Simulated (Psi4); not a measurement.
# CH3Cl2Si (SMILES [CH2][SiH](Cl)Cl): UMP2/6-31G(d) (spherical functions)

Aim: the vertical doublet–quartet gap of CH3Cl2Si at UMP2/6-31G* (spherical functions), from 2 runs. 

The calculation is run with Psi4 1.11.

**1. Starting point**

The species is CH3Cl2Si (7 atoms), meant as a doublet with charge 0. As SMILES, `[CH2][SiH](Cl)Cl`. The shape is that of a PBE0-D4/def2-TZVP optimisation. This is one conformer, not always the lowest.

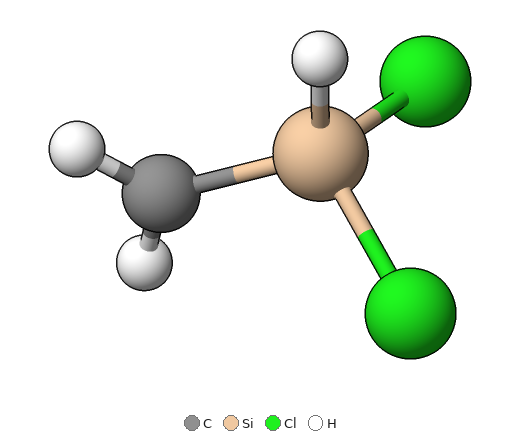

The structure, seen from a chosen angle (carbon grey, silicon light orange, chlorine green, hydrogen white).

**2. The energy at UMP2/6-31G(d) (spherical functions)**

calc.in reads:

```
memory 2200 mb

molecule {
  0 2
  C
  Si 1 R2
  Cl 2 R3 1 A3
  Cl 2 R4 1 A4 3 D4
  H 1 R5 2 A5 4 D5
  H 1 R6 5 A6 2 D6
  H 2 R7 1 A7 5 D7

  R2 = 1.822577
  R3 = 2.049014
  A3 = 110.0375
  R4 = 2.048751
  A4 = 109.98181
  D4 = -118.70851
  R5 = 1.084948
  A5 = 122.14119
  D5 = -58.24878
  R6 = 1.085069
  A6 = 115.80329
  D6 = 179.84052
  R7 = 1.475195
  A7 = 112.53432
  D7 = -178.91823
  symmetry c1
}

set {
  reference       uhf
  puream          true
  e_convergence   1e-09
  d_convergence   1e-08
  scf_type        pk
  num_frozen_docc 16
  mp2_type        conv
  maxiter         100
}

e, wfn = energy("mp2/6-31G*", return_wfn=True)
```

Command:

```
psi4 -n 1 calc.in calc.out
```

calc.out:

```text
[...]
  Running in c1 symmetry.
[...]
  Nuclear repulsion =  261.789124727627154
[...]
  Multiplicity = 2
[...]
  Nalpha       = 29
  Nbeta        = 28
[...]
    Number of basis functions: 74
[...]
   @UHF iter   1: -1247.50794056606901   -5.04513e-01   3.28837e-03 ADIIS/DIIS
[...]
   @UHF iter  13: -1247.55962798830274   -3.86535e-12   6.26354e-09 DIIS
[...]
   @S^2 Observed:                7.599526548E-01
[...]
    Orbital Energies [Eh]
    ---------------------
    Alpha Occupied:
       1A   -104.816288     2A   -104.816192     3A    -68.853555
       4A    -11.262331     5A    -10.558513     6A    -10.558417
       7A     -8.026799     8A     -8.026720     9A     -8.024149
      10A     -8.024051    11A     -8.023931    12A     -8.023833
      13A     -6.208287    14A     -4.315384    15A     -4.314255
      16A     -4.312553    17A     -1.127655    18A     -1.095547
      19A     -0.979447    20A     -0.713207    21A     -0.622058
      22A     -0.562196    23A     -0.560593    24A     -0.549729
      25A     -0.482978    26A     -0.481383    27A     -0.461910
      28A     -0.458265    29A     -0.413688
    Alpha Virtual:
[...]
  @UHF Final Energy: -1247.55962798830274
   => Energetics <=
    Nuclear Repulsion Energy =            261.7891247276271542
    One-Electron Energy =               -2245.9444801698255105
    Two-Electron Energy =                 736.5957274538957336
    Total Energy =                      -1247.5596279883027364
  UHF NO Occupations:
  HONO-2 :   27  A 1.9991270
  HONO-1 :   28  A 1.9967419
[...]
 Multipole Moments:
 ------------------------------------------------------------------------------------
     Multipole            Electronic (a.u.)      Nuclear  (a.u.)        Total (a.u.)
 ------------------------------------------------------------------------------------
 L = 1.  Multiply by 2.5417464519 to convert [e a0] to [Debye]
 Dipole X            :         -2.6185157            3.1613071            0.5427913
 Dipole Y            :         -1.5478513            1.8689052            0.3210539
 Dipole Z            :          4.6200434           -5.4551992           -0.8351558
 Magnitude           :                                                    1.0465100
[...]
	SCS-MP2 Total Energy (a.u.)        : -1247.98351707980032
	SOS-MP2 Total Energy (a.u.)        : -1247.94733836258933
	SCSN-MP2 Total Energy (a.u.)       : -1247.75065161517614
[...]
	SOS-PI-MP2 Total Energy (a.u.)     : -1248.01195675830377
[...]
	MP2 Total Energy (a.u.)            : -1247.99125611850764
[...]
```

Wall time 7.8 s (1 thread of Intel Xeon Platinum 8259CL at 2.50GHz (Skylake/Cascade Lake), shared host); peak memory 0.32 GiB.

**3. The quartet**

ch3cl2si.in reads:

```
memory 2200 mb

molecule molecule1 {
  0 4
  C
  Si 1 1.822577
  Cl 2 2.049014 1 110.0375
  Cl 2 2.048751 1 109.98181 3 -118.70851
  H 1 1.084948 2 122.14119 4 -58.24878
  H 1 1.085069 5 115.80329 2 179.84052
  H 2 1.475195 1 112.53432 5 -178.91823
  units angstrom
  symmetry c1
}

set {
  basis           6-31G*
  reference       uhf
  puream          true
  e_convergence   1e-09
  d_convergence   1e-08
  scf_type        pk
  num_frozen_docc 16
  mp2_type        conv
  maxiter         100
}

E, wfn = energy('mp2', return_wfn=True)
print_variables()
```

Command:

```
psi4 ch3cl2si.in ch3cl2si.out -n 1
```

ch3cl2si.out:

```text
[...]
  Running in c1 symmetry.
[...]
  Nuclear repulsion =  261.789124727627154
[...]
  Multiplicity = 4
[...]
  Nalpha       = 30
  Nbeta        = 27
[...]
    Number of basis functions: 74
[...]
   @UHF iter   1: -1247.16115653107681   -1.57729e-01   3.08726e-03 DIIS/ADIIS
[...]
   @UHF iter  51: -1247.21847321707628   -9.41327e-11   7.19682e-09 DIIS
[...]
   @S^2 Observed:                3.788224924E+00
[...]
    Orbital Energies [Eh]
    ---------------------
    Alpha Occupied:
       1A   -104.830221     2A   -104.828808     3A    -68.808387
       4A    -11.277760     5A    -10.572132     6A    -10.570811
       7A     -8.044526     8A     -8.043130     9A     -8.038603
      10A     -8.037275    11A     -8.035207    12A     -8.033865
      13A     -6.176265    14A     -4.282032    15A     -4.278463
      16A     -4.276375    17A     -1.150088    18A     -1.122309
      19A     -0.991357    20A     -0.765024    21A     -0.640065
      22A     -0.596494    23A     -0.578692    24A     -0.576895
      25A     -0.510835    26A     -0.509075    27A     -0.489183
      28A     -0.482840    29A     -0.423910    30A     -0.119340
    Alpha Virtual:
[...]
  @UHF Final Energy: -1247.21847321707628
   => Energetics <=
    Nuclear Repulsion Energy =            261.7891247276271542
    One-Electron Energy =               -2245.7678958297965437
    Two-Electron Energy =                 736.7602978850932232
    Total Energy =                      -1247.2184732170762800
  UHF NO Occupations:
  HONO-2 :   28  A 1.0000000
  HONO-1 :   29  A 1.0000000
[...]
 Multipole Moments:
 ------------------------------------------------------------------------------------
     Multipole            Electronic (a.u.)      Nuclear  (a.u.)        Total (a.u.)
 ------------------------------------------------------------------------------------
 L = 1.  Multiply by 2.5417464519 to convert [e a0] to [Debye]
 Dipole X            :         -2.5442837            3.1613071            0.6170234
 Dipole Y            :         -1.5173541            1.8689052            0.3515510
 Dipole Z            :          4.4557482           -5.4551992           -0.9994510
 Magnitude           :                                                    1.2260540
[...]
	SCS-MP2 Total Energy (a.u.)        : -1247.66260585300597
	SOS-MP2 Total Energy (a.u.)        : -1247.62219185341610
	SCSN-MP2 Total Energy (a.u.)       : -1247.43185913491038
[...]
	SOS-PI-MP2 Total Energy (a.u.)     : -1247.68947829280592
[...]
	MP2 Total Energy (a.u.)            : -1247.67614741279522
[...]
```

It took 9 s on 1 thread of Intel Xeon Platinum 8259CL at 2.50GHz (Skylake/Cascade Lake), shared host; peak memory 0.33 GiB.

**4. Summary of results**

Level: UMP2/6-31G* (spherical functions), 16 core orbitals frozen.

```
                                                           quantity           value
                                              doublet: total energy  -1247.99126 Eh
doublet: HOMO energy (Hartree–Fock orbitals) (highest over α and β)       -11.26 eV
 doublet: LUMO energy (Hartree–Fock orbitals) (lowest over α and β)         1.56 eV
              doublet: correlation energy (16 core orbitals frozen)      -431.6 mEh
                         doublet: ⟨S²⟩ of the reference determinant           0.760
                                              quartet: total energy  -1247.67615 Eh
quartet: HOMO energy (Hartree–Fock orbitals) (highest over α and β)        -3.25 eV
              quartet: correlation energy (16 core orbitals frozen)      -457.7 mEh
                         quartet: ⟨S²⟩ of the reference determinant           3.788
                   vertical energy of the quartet above the doublet        8.575 eV
```

What this shows: At this shape the quartet lies 8.57 eV (198 kcal/mol) above the doublet.
